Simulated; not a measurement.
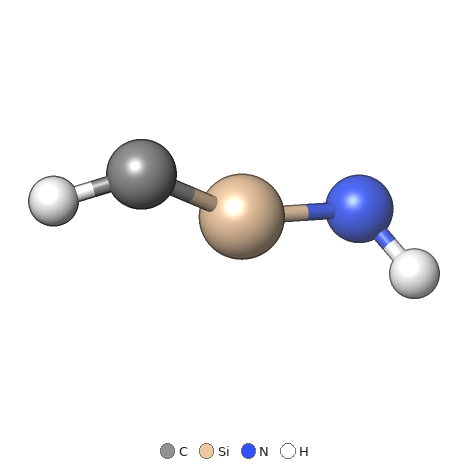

State: charge −1, singlet. The computed structure is the end point of a PBE0-D4/def2-TZVPD optimisation. No frequency run is at hand to confirm it as a minimum. Properties computed with RKS PBE0-D4/def2-TZVPPD.

**What is the HOMO energy (Kohn–Sham orbital)?**

−0.52 eV.

Run time: the PBE0-D4/def2-TZVPPD run behind this (5 atoms in its input) took 1.9 s of wall time on 2 threads of Arm Neoverse V1. The host was shared, and the program was a development build.
